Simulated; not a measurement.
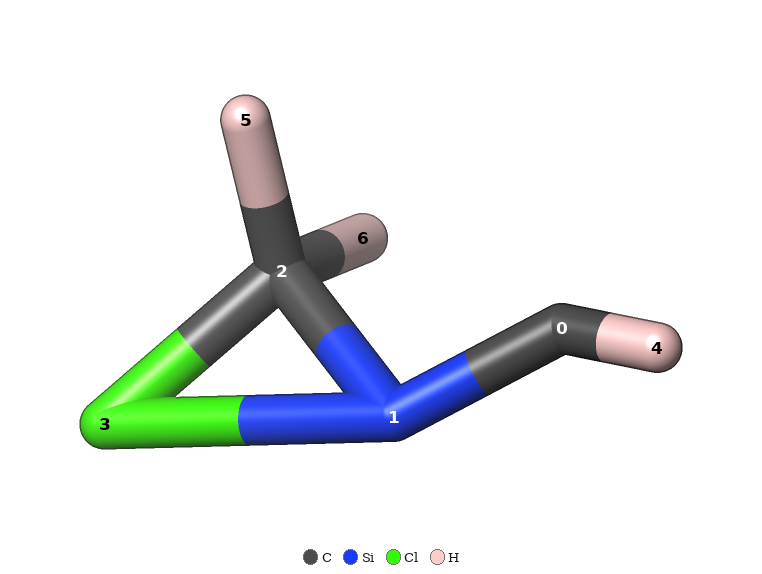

The picture shows the input geometry. Atoms are numbered from 0, in the order of the input.

The calculation was set up as follows.

```yaml
crystal:
  periodic: [false, false, false]
  atoms:
    - {symbol: C, position_ang: [-1.291156, 0.571101, -0.355804]}
    - {symbol: Si, position_ang: [-0.212990, 0.048813, -0.845180]}
    - {symbol: C, position_ang: [0.633831, -0.269266, 0.357390]}
    - {symbol: Cl, position_ang: [1.735818, -0.837126, -0.603206]}
    - {symbol: H, position_ang: [-1.949178, 0.858918, -0.597830]}
    - {symbol: H, position_ang: [0.942875, 0.684020, 0.969039]}
    - {symbol: H, position_ang: [0.140800, -1.056460, 1.075591]}
basis:
  gaussian: {orbitals: def2-SVP}
hamiltonian: {xc: pbe, dispersion: d4}
relax: {f_tol: 0.03, max_steps: 250}
```

Command:

```sh
dft run in.yaml --threads 2 --pin off --events-out ev --progress --plain --max-ram 4352MiB
```

Output (its end):

```
881 factors; their error is unknown
mean field -22499.10200400 eV, -826.8267482078 hartree, gradient 2.4e-5 eV, S^2 0.000000; 1 other end points of the search recorded, 0 dependent functions left out
the calculation of the forces begins
reference -22499.10203478 eV, -826.8267493389 hartree; 23, 23 occupied and 56, 56 virtual orbitals, 881 factors
Total energy: -22499.26408543 eV, -826.8327045907 hartree
Atom 0 at    -1.867548     0.823822    -0.509735 Å, force     0.000887    -0.000026     0.000416 eV/Å
Atom 1 at    -0.392740     0.137990    -0.837679 Å, force     0.004354    -0.001927    -0.002075 eV/Å
Atom 2 at     0.940350    -0.404705     0.428162 Å, force     0.004000    -0.002272    -0.000561 eV/Å
Atom 3 at     2.388392    -1.125316    -0.353014 Å, force    -0.001874     0.000962    -0.000307 eV/Å
Atom 4 at    -2.821845     1.241410    -0.855097 Å, force    -0.004881     0.001950     0.000297 eV/Å
Atom 5 at     1.256512     0.479935     1.014242 Å, force    -0.000925     0.001321     0.000952 eV/Å
Atom 6 at     0.496879    -1.153136     1.113123 Å, force    -0.001562    -0.000007     0.001278 eV/Å
Dipole moment:     0.047855    -0.007444     0.200080 e Å
```

Timing: the calculation behind this (7 atoms in its input) took 13 s on 2 threads of AMD EPYC 7B13. The host was shared, and the program was a development build.
